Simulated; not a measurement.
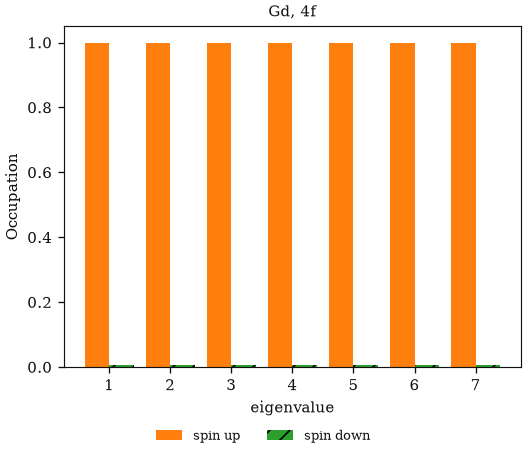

Eigenvalues of the local occupation matrix of the f shell (Löwdin-orthogonalised atomic projectors).

This input was run:

```
crystal:
  lattice:
    - [3.8930853298, 0.0, 0.0]
    - [0.0, 3.8930853298, 0.0]
    - [0.0, 0.0, 3.8930853298]
  atoms:
    - { symbol: Gd, position: [0.0, 0.0, 0.0], spin: 7.0 }
    - { symbol: Co, position: [0.0, 0.5, 0.5], spin: 1.5 }
    - { symbol: Co, position: [0.5, 0.5, 0.0], spin: 1.5 }
    - { symbol: Co, position: [0.5, 0.0, 0.5], spin: -1.5 }
basis:
  ecutwfc: 420
  ecutrho_ratio: 4
kpoints:
  mp_grid: { grid: [4, 4, 4] }
hamiltonian:
  xc: pbe
  hubbard: { sites: [{ species: Gd, l: f, u_eff: 6.0 }] }
scf:
  occupations: { method: gaussian, width: 0.05 }
output:
  forces: true
  stress: true
  eigenvalues: true
  populations: true
  hubbard: { sites: [{ species: Gd, l: f }] }
magnetization:
  spin_polarized: true
```

Command:
```bash
dft run input.yaml --threads 2 --pin off --max-ram 2662MiB --backend cpu --events-out ev --progress --plain --runs-dir out
```

How many states of the shell are filled, counting eigenvalues over 0.6?

Answer. Counting eigenvalues over 0.6 as filled, Gd has 7 filled f states (f⁷), 7 up and 0 down; the eigenvalues sum to 7.0.

The structure was built from a prototype or by substitution, so it need not be a known phase. Some starting moments didn't survive the run. The k mesh is coarse for this system. Spin-orbit coupling is left out, which matters for Gd. Open shells can settle in several states, and this one need not be the lowest.

Cost: the PBE+U single point behind this (4 atoms in its input) took 84 s of wall time on 2 threads of Arm Neoverse V1, with a peak memory of 0.6 GiB. The host was shared, and the program was a development build.
